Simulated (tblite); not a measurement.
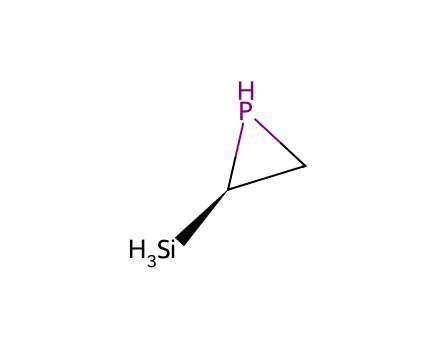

Source: calculation with tblite.

2D structure.

Q: Write the SMILES.

A: [SiH3][C@@H]1CP1

Q: What is the molecular formula?

A: C2H7PSi.

Q: An optimisation with GFN2-xTB gave a structure of which point group?

A: C1.
